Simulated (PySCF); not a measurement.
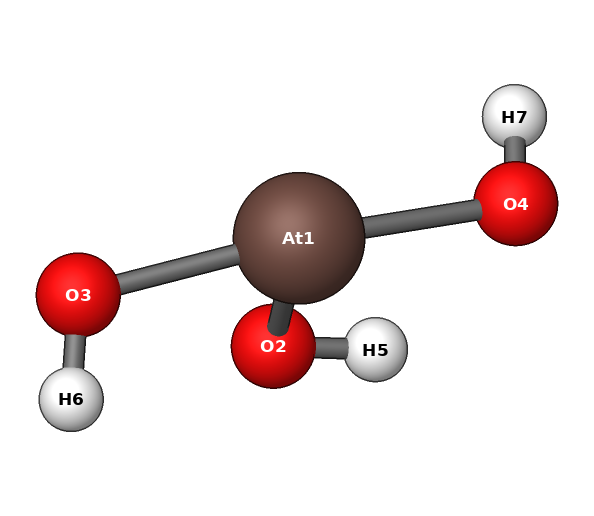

The questions are on atomic polar tensor charges. The geometry was computed by an optimisation with PBE0/def2-SVP with core potentials. Method: RKS-based PBE0, At def2-SVP with ECP60, O def2-SVP, H def2-SVP; scalar-relativistic core potentials; density fitting (PySCF 2.14.0).

**Which atom carries the highest charge (most positive or least negative)?**

At1 (1.40 e).

**And the lowest?**

O4 (−0.78 e).

List the atomic polar tensor charges.

```
atom  value (e)
 At1       1.40
  O2      −0.57
  O3      −0.76
  O4      −0.78
  H5       0.26
  H6       0.23
  H7       0.21
```

Cost: the PySCF run behind this (7 atoms in its input) took 80 s on 4 threads (processor not recorded).
